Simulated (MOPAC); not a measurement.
**Frequency calculation of CH4Cl2NTa (part 1 of 3)**

- system: CH4Cl2NTa
- method: PM6-D3, closed shell, dispersion D3 (MOPAC 23.2.5)

The geometry was optimised with PM6-D3.

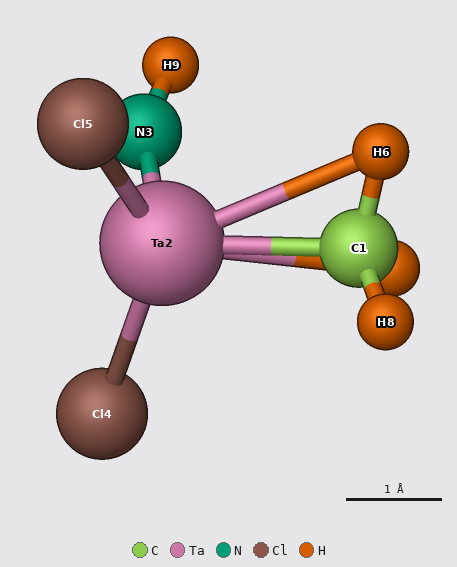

**Figure 1.** The input geometry (ball-and-stick view, seen at a tilt; atoms are numbered from 1 in the order of the input). Sticks mark near contacts.

### The input (job.mop)
```
PM6-D3 FORCE THERMO AUX(PRECISION=6) T=10M THREADS=1

[CH3][Ta](=[NH])([Cl])[Cl]
C -1.244268 1 0.019295 1 -0.283657 1
Ta 0.812590 1 0.313897 1 -0.313178 1
N 1.274557 1 -0.528078 1 1.003063 1
Cl 1.720851 1 -1.184789 1 -1.905379 1
Cl 1.226872 1 2.456705 1 0.607839 1
H -1.534369 1 0.471223 1 0.678244 1
H -1.350854 1 -1.074462 1 -0.319841 1
H -1.693675 1 0.520828 1 -1.142896 1
H 1.161896 1 -1.113672 1 1.810721 1
```

Hardware: 1 thread of Arm Neoverse N1, 16 GiB of memory available, shared host.

Run as:
```bash
mopac job.mop
```

### What the program printed
```
MOPAC v23.2.5
PM6-D3 CALCULATION RESULTS

 *  PM6-D3     - CORRECT DISPERSION USING D3 METHOD
 *  FORCE      - FORCE CALCULATION SPECIFIED
 *  THREADS=1  - MULTI-THREADING NOT USED
 *  AUX        - OUTPUT AUXILIARY INFORMATION
 *  THERMO     - THERMODYNAMIC QUANTITIES TO BE CALCULATED
PM6-D3 FORCE THERMO AUX(PRECISION=6) T=10M THREADS=1

 [CH3][Ta](=[NH])([Cl])[Cl]
   ATOM   CHEMICAL          X               Y               Z
  NUMBER   SYMBOL      (ANGSTROMS)     (ANGSTROMS)     (ANGSTROMS)

     1       C         -1.24426800  *   0.01929500  *  -0.28365700  *
     2      Ta          0.81259000  *   0.31389700  *  -0.31317800  *
     3       N          1.27455700  *  -0.52807800  *   1.00306300  *
     4      Cl          1.72085100  *  -1.18478900  *  -1.90537900  *
     5      Cl          1.22687200  *   2.45670500  *   0.60783900  *
     6       H         -1.53436900  *   0.47122300  *   0.67824400  *
     7       H         -1.35085400  *  -1.07446200  *  -0.31984100  *
     8       H         -1.69367500  *   0.52082800  *  -1.14289600  *
     9       H          1.16189600  *  -1.11367200  *   1.81072100  *

          CARTESIAN COORDINATES

    NO.       ATOM           X           Y           Z

     1         C         -1.2443      0.0193     -0.2837
     2        Ta          0.8126      0.3139     -0.3132
     3         N          1.2746     -0.5281      1.0031
     4        Cl          1.7209     -1.1848     -1.9054
     5        Cl          1.2269      2.4567      0.6078
     6         H         -1.5344      0.4712      0.6782
     7         H         -1.3509     -1.0745     -0.3198
     8         H         -1.6937      0.5208     -1.1429
     9         H          1.1619     -1.1137      1.8107

           Empirical Formula: C H4 N Ta Cl2  =     9 atoms

      MOLECULAR POINT GROUP   :   Cs

      RHF CALCULATION, NO. OF DOUBLY OCCUPIED LEVELS = 16

          HEAT OF FORMATION =     -78.563958 KCALS/MOLE

          CARTESIAN COORDINATE DERIVATIVES

   NUMBER  ATOM         X            Y            Z

     1       C     -0.001807     0.001079     0.000233
     2      Ta      0.000803     0.000031    -0.002012
     3       N     -0.001784    -0.001733     0.000760
     4      Cl     -0.003012     0.001063    -0.000338
     5      Cl      0.001728    -0.000734    -0.000324
     6       H     -0.000792     0.001686     0.002885
     7       H      0.003376     0.000301     0.001095
     8       H      0.000806    -0.002886    -0.001376
     9       H      0.000683     0.001193    -0.000922

 DIPOLE           X         Y         Z       TOTAL
 POINT-CHG.    -3.312     2.849     0.011     4.368
 HYBRID        -0.333    -0.053     0.008     0.337
 SUM           -3.645     2.795     0.019     4.593

          GRADIENT NORM =   0.00824

          MOLECULAR WEIGHT =  281.90

          ROTATIONAL CONSTANTS IN CM(-1)

          A =    0.10610802   B =    0.04158039   C =    0.03667879

           PRINCIPAL MOMENTS OF INERTIA IN UNITS OF 10**(-40)*GRAM-CM**2

          A =      263.8137   B =      673.2200   C =      763.1863

          ORIENTATION OF MOLECULE IN FORCE CALCULATION

    NO.       ATOM         X         Y         Z

     1          C      -2.1577    0.0107    0.0007
     2         Ta      -0.0797    0.0107    0.0007
     3          N       0.2395    1.6085    0.0007
     4         Cl       0.6295   -0.3902    2.2239
     5         Cl       0.6211   -0.3799   -2.2281
     6          H      -2.3945    0.5284   -0.9425
     7          H      -2.4178    0.5784    0.9058
     8          H      -2.5193   -1.0191    0.0240
     9          H       0.0335    2.5910    0.0139

    FIRST DERIVATIVES WILL BE USED IN THE CALCULATION OF SECOND DERIVATIVES

          ESTIMATED TIME TO COMPLETE CALCULATION =        0.84 SECONDS

    FOR POINT-GROUP Cs   THERE ARE   2 UNIQUE SYMMETRY FUNCTIONS.

 STEP:   1 TIME =     0.02 SECS, INTEGRAL =      0.02 TIME LEFT:    599.97
 STEP:   2 TIME =     0.02 SECS, INTEGRAL =      0.04 TIME LEFT:    599.95
 STEP:   3 TIME =     0.02 SECS, INTEGRAL =      0.05 TIME LEFT:    599.93
 STEP:   4 TIME =     0.02 SECS, INTEGRAL =      0.08 TIME LEFT:    599.91
 STEP:   5 TIME =     0.02 SECS, INTEGRAL =      0.09 TIME LEFT:    599.89
 STEP:   6 TIME =     0.02 SECS, INTEGRAL =      0.12 TIME LEFT:    599.87
 STEP:   7 TIME =     0.02 SECS, INTEGRAL =      0.13 TIME LEFT:    599.85
 STEP:   8 TIME =     0.02 SECS, INTEGRAL =      0.16 TIME LEFT:    599.83
 STEP:   9 TIME =     0.02 SECS, INTEGRAL =      0.17 TIME LEFT:    599.81
 STEP:  10 TIME =     0.02 SECS, INTEGRAL =      0.20 TIME LEFT:    599.79
 STEP:  11 TIME =     0.02 SECS, INTEGRAL =      0.21 TIME LEFT:    599.77
 STEP:  12 TIME =     0.02 SECS, INTEGRAL =      0.23 TIME LEFT:    599.76
 STEP:  13                       INTEGRAL =      0.23 TIME LEFT:    599.76
 STEP:  14                       INTEGRAL =      0.23 TIME LEFT:    599.76
 STEP:  15                       INTEGRAL =      0.23 TIME LEFT:    599.76
 STEP:  16 TIME =     0.02 SECS, INTEGRAL =      0.25 TIME LEFT:    599.73
 STEP:  17 TIME =     0.02 SECS, INTEGRAL =      0.27 TIME LEFT:    599.72
 STEP:  18 TIME =     0.02 SECS, INTEGRAL =      0.28 TIME LEFT:    599.70
 STEP:  19                       INTEGRAL =      0.28 TIME LEFT:    599.70
 STEP:  20                       INTEGRAL =      0.28 TIME LEFT:    599.70
 STEP:  21                       INTEGRAL =      0.28 TIME LEFT:    599.70
 STEP:  22 TIME =     0.02 SECS, INTEGRAL =      0.30 TIME LEFT:    599.69
 STEP:  23 TIME =     0.02 SECS, INTEGRAL =      0.31 TIME LEFT:    599.67
 STEP:  24 TIME =     0.02 SECS, INTEGRAL =      0.33 TIME LEFT:    599.66
 STEP:  25 TIME =     0.02 SECS, INTEGRAL =      0.34 TIME LEFT:    599.64
 STEP:  26 TIME =     0.02 SECS, INTEGRAL =      0.36 TIME LEFT:    599.62
 STEP:  27 TIME =     0.02 SECS, INTEGRAL =      0.38 TIME LEFT:    599.60

(To convert to Hartree/Bohr^2, multiply by (10^(-21) x N x a0^2)/(4.184 x 627.51) =  0.0642)

           FORCE MATRIX IN MILLIDYNES/ANGSTROM

                  C  1      Ta  2       N  3      Cl  4      Cl  5       H  6
 ------------------------------------------------------------------------------
     C    1   9.043762
    Ta    2   1.896799   9.736347
     N    3   0.739252   6.873801  10.418840
    Cl    4   0.290586   1.359758   0.513047   1.496267
    Cl    5   0.298209   1.369720   0.514244   0.236174   1.496267
     H    6   3.440750   0.542556   0.088933   0.052398   0.063155   4.107837
     H    7   3.456393   0.530599   0.097264   0.060698   0.052315   0.427854
     H    8   3.533133   0.433870   0.069842   0.025765   0.025148   0.425786
     H    9   0.174839   0.621265   3.793589   0.081502   0.082329   0.028951

                  H  7       H  8       H  9
 ------------------------------------------
     H    7   4.107837
     H    8   0.425711   4.171582
     H    9   0.029800   0.052737   4.307305

          HEAT OF FORMATION =     -78.563958 KCALS/MOLE

          ZERO POINT ENERGY      27.598 KCAL/MOL

         NOTE: SYSTEM IS NOT A GROUND STATE, THEREFORE ZERO POINT
         ENERGY IS NOT MEANINGFULL. ZERO POINT ENERGY PRINTED
         DOES NOT INCLUDE THE  1 IMAGINARY FREQUENCIES

           NORMAL COORDINATE ANALYSIS (Total motion = 1 Angstrom)

   Root No.       1         2         3         4         5         6         7         8

                 1 A"      1 A'      2 A"      2 A'      3 A"      3 A'      4 A'      4 A"

                 -75.4      51.0     100.5     113.1     243.7     274.8     287.6     295.4

           1    0.0001   -0.0819    0.0003   -0.0162    0.0001    0.0020   -0.0178   -0.0000
           2   -0.0001    0.0921   -0.0004    0.1036   -0.0001   -0.1008   -0.0280    0.0002
           3    0.0418    0.0004    0.1312    0.0004    0.0333   -0.0003    0.0001   -0.0163
           4    0.0000   -0.0595   -0.0000   -0.0080    0.0000   -0.0163    0.0203    0.0001
           5   -0.0000    0.0038    0.0000   -0.0431   -0.0000    0.0096   -0.0295   -0.0001
           6    0.0027    0.0002   -0.0083   -0.0001    0.0090    0.0001   -0.0001    0.0384
           7   -0.0001    0.0091   -0.0001    0.0491    0.0006    0.1863    0.1255   -0.0001
           8    0.0001   -0.0148    0.0001   -0.0605   -0.0006   -0.0329   -0.0174    0.0003
           9   -0.0324   -0.0001   -0.0239   -0.0003    0.2598   -0.0005   -0.0003   -0.1169
          10   -0.0093    0.1676   -0.0341    0.0127   -0.0231    0.0044   -0.0750   -0.0190
          11   -0.0058   -0.0265   -0.0003    0.0994    0.0454    0.0064    0.0859   -0.0011
          12   -0.0093   -0.0711   -0.0050    0.0441   -0.0773    0.0166   -0.2568   -0.0691
          13    0.0093    0.1679    0.0342    0.0126    0.0227    0.0043   -0.0740    0.0186
          14    0.0059   -0.0269    0.0003    0.0995   -0.0450    0.0066    0.0847    0.0014
          15   -0.0093    0.0701   -0.0051   -0.0437   -0.0776   -0.0166    0.2576   -0.0691
          16    0.1028   -0.0765   -0.1874    0.0249    0.0402   -0.0890   -0.0266    0.1047
          17   -0.2153    0.1020    0.0765    0.1260   -0.0814   -0.1486   -0.0361    0.1606
          18   -0.1207    0.0064    0.2380    0.0002   -0.0293    0.0019    0.0079    0.0405
          19   -0.1034   -0.0767    0.1884    0.0251   -0.0403   -0.0889   -0.0264   -0.1045
          20    0.2159    0.1020   -0.0779    0.1260    0.0814   -0.1486   -0.0360   -0.1605
          21   -0.1192   -0.0058    0.2367    0.0005   -0.0287   -0.0022   -0.0077    0.0402
          22    0.0006   -0.1194    0.0003   -0.1068    0.0003    0.1772    0.0152   -0.0006
          23   -0.0006    0.1071   -0.0004    0.1373   -0.0003   -0.1723   -0.0360    0.0007
          24    0.2364    0.0005    0.1191    0.0007    0.1053   -0.0009    0.0001   -0.2478
          25    0.0003    0.0093   -0.0001    0.1141   -0.0006    0.0172    0.1094    0.0001
          26   -0.0003   -0.0131   -0.0000   -0.0477    0.0005   -0.0584   -0.0252    0.0001
          27    0.1231   -0.0001    0.0236   -0.0004   -0.2168   -0.0001   -0.0003   -0.0458

   Root No.       9        10        11        12        13        14        15        16

                 5 A"      5 A'      6 A'      6 A"      7 A'      8 A'      9 A'     10 A'

                 369.4     449.6     497.7     549.6     671.0     972.3    1094.0    1233.8

           1    0.0000    0.0254    0.1787    0.0002    0.0539   -0.0416   -0.0808   -0.0116
           2    0.0001    0.0038   -0.0209    0.0001    0.0654    0.0155    0.0173   -0.0480
           3    0.0149   -0.0001   -0.0004    0.0671   -0.0000    0.0001    0.0002   -0.0001
           4   -0.0000   -0.0036   -0.0172   -0.0000   -0.0014   -0.0022    0.0008    0.0001
           5    0.0000   -0.0016   -0.0025    0.0000   -0.0026   -0.0275   -0.0003    0.0003
           6   -0.0044    0.0000    0.0000   -0.0072   -0.0000   -0.0001   -0.0000    0.0000
           7    0.0001   -0.0289    0.0099    0.0002   -0.0129    0.0758   -0.0004   -0.0007
           8   -0.0001    0.0165    0.0270   -0.0000   -0.0112    0.3268   -0.0004   -0.0040
           9    0.0223    0.0001    0.0000    0.0029   -0.0000    0.0006   -0.0000   -0.0000
          10    0.0008    0.0017    0.0029   -0.0019   -0.0009    0.0024    0.0004   -0.0001
          11    0.0139    0.0008    0.0023   -0.0034    0.0002   -0.0010    0.0000    0.0000
          12   -0.0017   -0.0000   -0.0055    0.0111   -0.0025    0.0086    0.0002    0.0001
          13   -0.0008    0.0018    0.0027    0.0019   -0.0008    0.0024    0.0004   -0.0002
          14   -0.0140    0.0008    0.0022    0.0033    0.0001   -0.0012   -0.0001   -0.0000
          15   -0.0017    0.0001    0.0054    0.0111    0.0025   -0.0085   -0.0002   -0.0001
          16    0.1102   -0.0627    0.3326    0.2782   -0.1428   -0.0998    0.2717    0.0036
          17    0.0871   -0.0429    0.0460    0.0609   -0.0282    0.0156   -0.0182    0.3298
          18    0.0240    0.0016   -0.0322   -0.0006    0.0089    0.0185   -0.1062    0.1996
          19   -0.1101   -0.0628    0.3331   -0.2779   -0.1428   -0.0999    0.2722    0.0027
          20   -0.0870   -0.0429    0.0459   -0.0603   -0.0281    0.0158   -0.0187    0.3308
          21    0.0241   -0.0017    0.0311    0.0004   -0.0085   -0.0180    0.1048   -0.1980
          22   -0.0004    0.2154   -0.0110   -0.0004    0.3621    0.0360    0.2870    0.1476
          23    0.0004   -0.0752    0.0460    0.0006   -0.0689   -0.0197   -0.1083   -0.0797
          24   -0.1363   -0.0007    0.0003   -0.1280   -0.0010   -0.0001   -0.0009   -0.0005
          25    0.0014    0.5407   -0.0339   -0.0003   -0.2238   -0.1760   -0.0238   -0.0050
          26   -0.0012    0.1166    0.0187    0.0005   -0.0515    0.2769   -0.0021   -0.0051
          27    0.5091   -0.0010    0.0003   -0.2023    0.0004    0.0010    0.0000   -0.0000

   Root No.      17        18        19        20        21

                 7 A"      8 A"     11 A'     12 A'     13 A'

                1256.4    2668.7    2678.7    2723.6    2774.5

           1   -0.0001   -0.0001    0.0038   -0.0168    0.0019
           2    0.0003    0.0001   -0.0433   -0.0243    0.0010
           3   -0.0458   -0.0579   -0.0002   -0.0000    0.0000
           4    0.0000   -0.0000    0.0002   -0.0004    0.0001
           5    0.0000    0.0000   -0.0000   -0.0001   -0.0001
           6   -0.0001   -0.0002   -0.0000    0.0000   -0.0000
           7    0.0001    0.0000    0.0002    0.0004    0.0100
           8   -0.0000   -0.0000    0.0001   -0.0006   -0.0615
           9   -0.0003    0.0000   -0.0001    0.0001   -0.0001
          10   -0.0003    0.0000   -0.0002    0.0000   -0.0001
          11    0.0000    0.0001    0.0001   -0.0001    0.0000
          12   -0.0002   -0.0000   -0.0001    0.0001   -0.0003
          13    0.0002   -0.0000   -0.0000    0.0000   -0.0001
          14   -0.0001   -0.0001   -0.0001    0.0001    0.0001
          15   -0.0002   -0.0000    0.0002   -0.0002    0.0003
          16    0.1224    0.1274   -0.0921    0.0410   -0.0059
          17    0.2132   -0.2309    0.1546   -0.1061    0.0076
          18    0.0655    0.3718   -0.3056    0.1673   -0.0115
          19   -0.1220   -0.1257   -0.0906    0.0402   -0.0058
          20   -0.2132    0.2292    0.1531   -0.1054    0.0075
          21    0.0650    0.3736    0.3065   -0.1679    0.0116
          22    0.0010   -0.0001    0.0953    0.1863   -0.0066
          23   -0.0009    0.0001    0.2218    0.5103   -0.0220
          24    0.4423   -0.0294    0.0003    0.0007   -0.0001
          25    0.0002    0.0000    0.0010   -0.0046   -0.1551
          26   -0.0000   -0.0000   -0.0051    0.0204    0.8681
          27    0.0024    0.0005   -0.0001    0.0002    0.0025

           MASS-WEIGHTED COORDINATE ANALYSIS (NORMAL COORDINATES)

   Root No.       1         2         3         4         5         6         7         8
```

Run time: the MOPAC run behind this (9 atoms in its input) took 0.48 s (wall time) on one thread of Arm Neoverse N1. The machine was shared with other jobs.
